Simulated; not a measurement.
# Quasiparticle gap of ZrS2 (2H monolayer), part 2 of 2

How far does one-shot GW move the HSE06 gap of ZrS2 (2H monolayer)?

HSE06, then G0W0 on it, plane waves, PAW. Known limits of the many-body steps: not at the basis limit; coarse mesh for a sheet; no spin-orbit coupling.

So far. Step 2 (HSE06 levels on the mesh and at the corners of the zone): The gap is indirect, with the least direct gap 0.29 eV higher.

In doubt: masses and optical values from hybrid runs of this build are listed as unsure, which bears on the screening that GW takes from such a start.

### 3. One-shot GW

G0W0 replaces the xc potential by the self-energy, built once from these orbitals. Only a window of levels is corrected, while the sums run over the empty bands that the input names. This step takes PAW set soft_1 files.

This step: G0W0 on HSE06, plane waves, PAW; PAW set soft_1.

input.yaml reads:

```yaml
crystal:
  lattice:
    - [3.5252198876, 0.0, 0.0]
    - [-1.7626099438, 3.0529299766, 0.0]
    - [0.0, 0.0, 29.5]
  atoms:
    - { symbol: Zr, position: [0.3333333333, 0.6666666667, 0.5] }
    - { symbol: S, position: [0.6666666667, 0.3333333333, 0.5531178447] }
    - { symbol: S, position: [0.6666666667, 0.3333333333, 0.4468821553] }
  periodic: [true, true, false]
kpoints:
  mp_grid: { grid: [6, 6, 1] }
hamiltonian:
  xc: hse06
  pseudopotentials: { kind: paw, paw: { folder: soft_1 } }
scf:
  occupations: { method: fixed }
gw:
  n_empty_bands: 286
  ecut_chi: 54.0
  qp_bands: [v2, c2]
  qp_kpoints: band_edges
  screening: { model: contour_deformation }
```

Command:

```
dft run input.yaml --threads 4 --pin off --max-ram 17510MiB --backend cpu --events-out ev --progress --plain --runs-dir out
```

Numbers of over 12 decimals in the logs are rounded to 6 here.

The program printed:

```text
[...]
Crystal: 3 atoms, lattice volume = 317.486 Å³
Basis set: ecut = 420 eV, 6153 PW (Γ)
Bands: 16, of which v1, the nominal top of the filled ones, is band 12 counted from 1 (11 counted from 0)
Symmetry: 12 space group operations
[...]
k-points: 7 of 36 (time reversal used)
[...]
SCF iter   7: F=-5992.080377 eV  HF=-5992.080379 eV  |F-HF|=2.26e-6  |Δ(HF+E_count)|=   2.14e-5  Δρ=3.59e-5  dr2=3.85e-6  ethr=1.42e-6  ⟨swp⟩=4.0  Hψ=309  notcnv=0
SCF 1 stopped early in 7 iterations: F = -5992.080377 eV  dr2 = 3.85e-6
[...]
Frozen-core exchange: fock
SCF iter   1: F=—  HF=-5995.718245 eV  |F-HF|=—  |Δ(HF+E_count)|=         —  Δρ=3.97e-3  dr2=1.62e-1  ethr=1.60e-7  ⟨swp⟩=10.7  Hψ=766  notcnv=0
[...]
SCF iter   6: F=-5995.690563 eV  HF=-5995.690568 eV  |F-HF|=4.48e-6  |Δ(HF+E_count)|=   2.19e-5  Δρ=2.09e-5  dr2=5.68e-6  ethr=3.53e-8  ⟨swp⟩=4.1  Hψ=351  notcnv=0
SCF 2 stopped early in 6 iterations: F = -5995.690563 eV  dr2 = 5.68e-6
[...]
hybrid outer 1: dexx = +1.208e-2 eV, tail = 2.03e-5 eV
[...]
Frozen-core exchange: fock
SCF iter   1: F=—  HF=-5995.690495 eV  |F-HF|=—  |Δ(HF+E_count)|=         —  Δρ=1.58e-5  dr2=1.78e-6  ethr=4.22e-7  ⟨swp⟩=2.1  Hψ=254  notcnv=0
[...]
SCF iter   4: F=-5995.690495 eV  HF=-5995.690495 eV  |F-HF|=3.28e-8  |Δ(HF+E_count)|=   5.23e-8  Δρ=1.79e-6  dr2=3.61e-8  ethr=9.44e-10  ⟨swp⟩=2.3  Hψ=254  notcnv=0
SCF 3 converged in 4 iterations: F = -5995.690495 eV  dr2 = 3.61e-8
[...]
NSCF: frozen V_eff on 7 k-points
Exchange-term sweep: 0 of 7 (spin, k) points
Exchange-term sweep: 1 of 7 (spin, k) points
Exchange-term sweep: 2 of 7 (spin, k) points
Exchange-term sweep: 3 of 7 (spin, k) points
Exchange-term sweep: 4 of 7 (spin, k) points
Exchange-term sweep: 5 of 7 (spin, k) points
Exchange-term sweep: 6 of 7 (spin, k) points
Exchange-term sweep: 7 of 7 (spin, k) points
G₀W₀ screening: q 1/7
[... further progress lines ...]
[...]
Free energy (F): -5995.690495 eV
Frozen-core exchange: fock
[...]
Internal energy: -5995.690495 eV  (E = F + TS)
E sigma→0 (E₀):  -5995.690495 eV
Fermi energy:    -7.614097 eV
[...]
--- Band table (eV; the first three rows and the last of 7) ---
  k-point 0: bands = [... 8 lower, -9.1892, -8.1333, -8.1333, -7.9172, -4.0516, -2.7241]
  k-point 1: bands = [... 8 lower, -9.1328, -8.9172, -8.6000, -7.6285, -4.7215, -2.6703]
  k-point 2: bands = [... 8 lower, -10.2697, -9.3120, -8.4046, -7.8766, -5.6878, -2.4968]
  k-point 6: bands = [... 8 lower, -10.3360, -10.1619, -9.1567, -8.2309, -5.0064, -3.2271]
  the weakly bound empty levels are not read free of the cell's end (exact_exchange)
  guard bands above this table: 2 of the run's 16 bands. The solve was not asked for them (output.publish_guard_bands: true or output.eigenvalues: true publishes all)
--- G₀W₀: contour deformation, 6 samples at zero and on the imaginary axis and 3 off it, 36 q-points, 286 empty bands' worth ---
  eigenvalues of the whole cell's RPA ε∞ on this k-mesh (on a slab, of 1 + 4πα/V) = 1.1588, 2.1483, 2.1483; static W/v taken at q = 0 is 0.632439
  gw.qp_kpoints: band_edges: 7 of 7 stored k-points solved, in 1 pass; an edge of the gap read off the rows below is read off those points alone
  `?` marks the rows in doubt; gw_qp.tsv's column doubts and the gw_qp event give each row's grounds
    ik  band        ε_KS         Σx   Σc(E_QP)       V_xc       Z   E_QP_lin       E_QP  E_QP is
     0    11     -8.1333   -18.3092     1.7130   -16.5675  0.7659    -8.1620    -8.1620  root
     0    12     -7.9172   -17.1364     2.0652   -14.8427  0.7629    -8.1470    -8.1457  root
     0    13     -4.0516    -9.2466    -4.2332   -14.1393  0.7612    -3.3780    -3.3921  root
     0    14     -2.7241   -11.3058    -3.6642   -15.8979  0.7811    -1.7775    -1.7961  root
     1    11     -8.6000   -18.2464     1.8607   -16.3468  0.7588    -8.6389    -8.6388  root
     1    12     -7.6285   -17.6495     1.9782   -15.4945  0.7664    -7.8060    -7.8054  root
     1    13     -4.7215    -9.5909    -4.0546   -14.3463  0.7672    -4.0076    -4.0207  root
     1    14     -2.6703   -10.7164    -3.7337   -15.3353  0.7875    -1.7677    -1.7852  root
     2    11     -8.4046   -18.1771     1.8995   -16.1766  0.7624    -8.5058    -8.5055  root
     2    12     -7.8766   -17.8468     2.0595   -15.6308  0.7598    -8.0336    -8.0331  root
     2    13     -5.6878    -8.9414    -3.7494   -13.3538  0.7817    -5.0159    -5.0249  root
     2    14     -2.4968   -10.8043    -4.6721   -16.2968  0.7834    -1.6815    -1.6764  root
     3    11     -8.1784   -18.2689     1.9622   -16.2037  0.7651    -8.2817    -8.2814  root
     3    12     -7.9906   -18.0364     2.0998   -15.8027  0.7566    -8.1249    -8.1245  root
     3    13     -5.7200    -8.9164    -3.4988   -13.0464  0.7833    -5.0811    -5.0889  root
     3    14     -2.1851   -11.2284    -5.0759   -17.1271  0.8369    -1.2612    -1.3623  root ?
     4    11     -8.7682   -17.9650     1.9731   -15.8724  0.7567    -8.8881    -8.8878  root
     4    12     -7.6141   -18.0134     2.0059   -15.8608  0.7647    -7.7613    -7.7609  root
     4    13     -5.4745    -9.3420    -3.9051   -13.9513  0.7775    -4.7594    -4.7703  root
     4    14     -2.7063    -9.7960    -4.2736   -14.8293  0.7519    -1.9904    -1.9466  root
     5    11     -9.0106   -17.6553     2.1196   -15.3842  0.7495    -9.1630    -9.1622  root
     5    12     -7.9595   -18.1498     2.0944   -15.9279  0.7574    -8.0874    -8.0871  root
     5    13     -5.5463    -9.3004    -3.8152   -13.8060  0.7796    -4.8458    -4.8561  root
     5    14     -2.4115   -10.2581    -4.9672   -15.9563  0.8887    -1.5908    -1.6804  root
     6    11     -9.1567   -17.8536     2.3723   -15.3265  0.7464    -9.3122    -9.3115  root
     6    12     -8.2309   -18.3266     2.1638   -16.0620  0.7507    -8.3320    -8.3317  root
     6    13     -5.0064    -9.6865    -4.0846   -14.4870  0.7706    -4.2777    -4.2906  root
     6    14     -3.2271    -9.4988    -4.9989   -15.1183  0.7294    -2.5794    -2.6065  root
```

The job ended after 4.6 min (4 threads of Arm Neoverse V1, shared host; peak memory 3.8 GiB; 17 min of CPU time).

Numbers from this step:

* bands summed: 298
* plane waves in the screening matrix: 275
* q-points in the mesh: 36
* G0W0 gap on the mesh: 2.672 eV
* k of the valence top: 0.1667, 0.1667, 0
* k of the conduction bottom: 0, -0.5, 0
* starting gap on the mesh: 1.894 eV
* Z at the valence top: 0.7647
* Z at the conduction bottom: 0.7833
* least direct G0W0 gap on the computed points: 2.991 eV

The gap on the mesh goes from 1.89 eV to 2.67 eV, a correction of +0.78 eV. Between the two edge states, bare exchange in place of the xc potential would open the gap by 6.28 eV, and correlation takes back 5.50 eV. The start differs from the 1.80 eV found before because this mesh misses an edge.

Limits: finite bands, cutoff and mesh; coarse mesh for a sheet; no spin-orbit coupling. v1 is the top filled band, c1 the lowest empty one. The levels before and after the correction (eV, zero at the valence-band top of each column):

```
       conduction bottom  valence top
HSE06               1.89         0.00
 G0W0               2.67         0.00
```

```csv
,level,occupation,energy (eV)
HSE06,(0 -0.5 0) v2,2,-0.564
HSE06,(0 -0.5 0) v1,2,-0.377
HSE06,(0 -0.5 0) c1,0,1.894
HSE06,(0 -0.5 0) c2,0,5.429
HSE06,(0.167 0.167 0) v2,2,-1.154
HSE06,(0.167 0.167 0) v1,2,0.000
HSE06,(0.167 0.167 0) c1,0,2.140
HSE06,(0.167 0.167 0) c2,0,4.908
G0W0,(0 -0.5 0) v2,2,-0.521
G0W0,(0 -0.5 0) v1,2,-0.364
G0W0,(0 -0.5 0) c1,0,2.672
G0W0,(0 -0.5 0) c2,0,6.399
G0W0,(0.167 0.167 0) v2,2,-1.127
G0W0,(0.167 0.167 0) v1,2,0.000
G0W0,(0.167 0.167 0) c1,0,2.991
G0W0,(0.167 0.167 0) c2,0,5.814
```

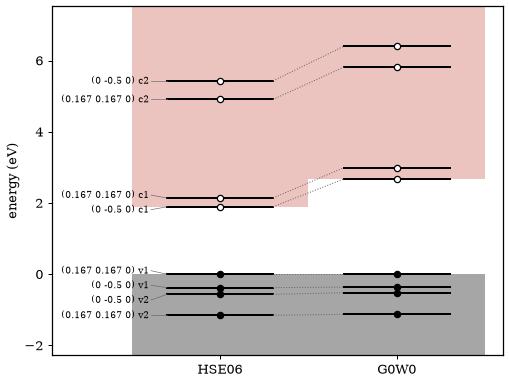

Levels before and after the correction. Shaded: valence and conduction bands. Filled marks are occupied levels, open marks empty ones.

How the two edges are built up, in eV (the quasiparticle level is the starting level plus Σx plus Σc less Vxc):

```csv
run,edge,start,Σx,Σc,Vxc,Z,QP
G0W0,valence top,-7.61,-18.01,2.01,-15.86,0.76,-7.76
G0W0,conduction bottom,-5.72,-8.92,-3.50,-13.05,0.78,-5.09
```

For a hybrid start, Vxc holds its share of exact exchange.

The mesh misses an edge: the HSE06 gap is 1.89 eV on it and 1.80 eV over the chosen points and its own mesh together. Taking the shift of +0.78 eV as rigid gives 2.58 eV for the zone.

### 4. What came out

```yaml
hse06_gap: 1.80 eV, indirect
g0w0_gap_on_the_mesh: 2.67 eV, from k = (0.167, 0.167, 0.000) to k = (0.000, -0.500, 0.000)
g0w0_gap_over_the_zone_rigid_shift: 2.58 eV
gw_settings: 6×6×1 mesh, 286 empty bands, screening to 54 eV, PAW set soft_1 files
known_limits: not at the basis limit; coarse mesh for a sheet; no spin-orbit coupling
```

**Reading.** G0W0 changes the gap by +0.78 eV, from 1.89 eV to 2.67 eV on the mesh: the valence edge shifts by −0.15 eV and the conduction edge by +0.63 eV on the run's own scale; in a sheet such absolute shifts are far from their band limit. Z is 0.76 and 0.78 at the edges, as usual for well-defined quasiparticles. The GW step took 4.6 min, about 4.7 times the 59 s of the HSE06 step. Bands and cutoff are finite, so the gap is not at the basis limit. The miss can reach some tenths of an eV and take either sign; the mesh is an error of its own. The mesh in the plane is coarse for a sheet; gap and any exciton binding can still move on denser ones. The many-body steps are scalar-relativistic: spin-orbit coupling is not in them.

[Paths, hosts, dates, memory and timing lines, banners, echoed tables and standing remarks are left out of the program output.]

[Logs are printed without paths, hosts, clocks, repeated set-up lines and the standing remarks that a program may print on its own settings, such as how far it seeks lower states.]

[Runs of the session that timed out or met a known fault of the program may be left out.]

[Cells called generated may have been cut or substituted from an entry of the Crystallography Open Database or the Materials Project.]

[Hosts, paths, dates, database ids (printed as entryN), source tags and the programs' standing remarks are cut or masked in the printed files.]
